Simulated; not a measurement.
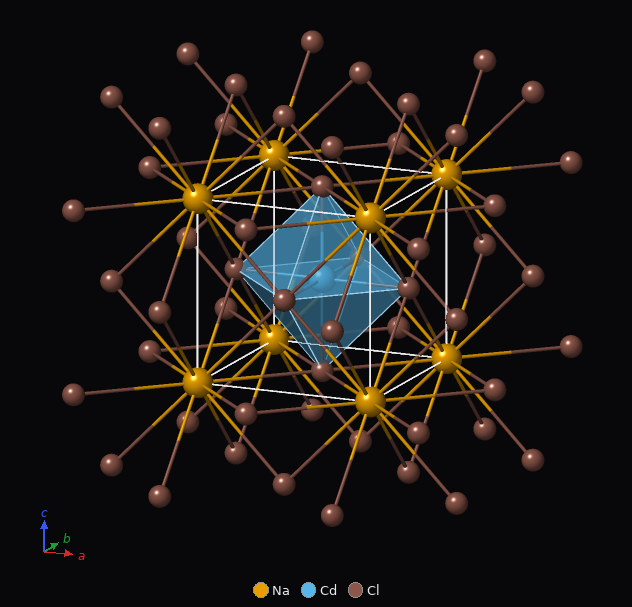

Polyhedral representation of a periodic structure, projected slightly off an axis. Thin lines show the unit cell, with boundary atoms drawn in all their periodic places. A few atoms beyond the faces are included.

NaCdCl$_{3}$, a = 5.141 Å, b = 5.141 Å, c = 5.182 Å, α = 90.00°, β = 90.00°, γ = 90.00°. Strictly the space group is P4/mmm (No. 123, within 0.01 Å). It is a distorted form of a primitive cubic structure, space group Pm-3m (No. 221) within 0.25 Å: cubic perovskite. The model was built from a structure type filled with these elements by a generator (whether the compound takes this form wasn't checked). The cell was then strained or its atoms displaced on purpose. A calculation with the program used it as input.

This one geometry was computed with an electronic-structure code (DFT, plane waves, PAW) at three levels of theory: r2SCAN, PBE and HSE06. It was relaxed with r2SCAN and then strained.

> How does the band gap change with the level of theory?

PBE: a gap of 1.89 eV, indirect; r2SCAN: a gap of 2.59 eV, indirect; HSE06: a gap of 3.26 eV, indirect.

> Collect the results in a table.

| level | cutoff (eV) | k-mesh of the run's cell | gap (eV) | pressure (GPa) |
| --- | --- | --- | --- | --- |
| r2SCAN | 500 | 6×6×6 | 2.59 | 0.3 |
| PBE | 420 | 6×6×6 | 1.89 | 1.2 |
| HSE06 | 420 | 4×4×4 | 3.26 | 0.6 |

Gaps are taken on the k-mesh, the band path or extra points of each run.

Wall-clock times with 5 atoms in the input: PBE single point, 5.4 s; r2SCAN single point, 14 s; HSE06 single point, 89 s. They ran on 2 threads (processor not recorded). Launch command: `dft run input.yaml --threads 2 --pin off --max-ram 2211MiB --backend cpu --events-out ev --progress --plain --runs-dir out`. Each time covers all that its run computed. The program was a development build.
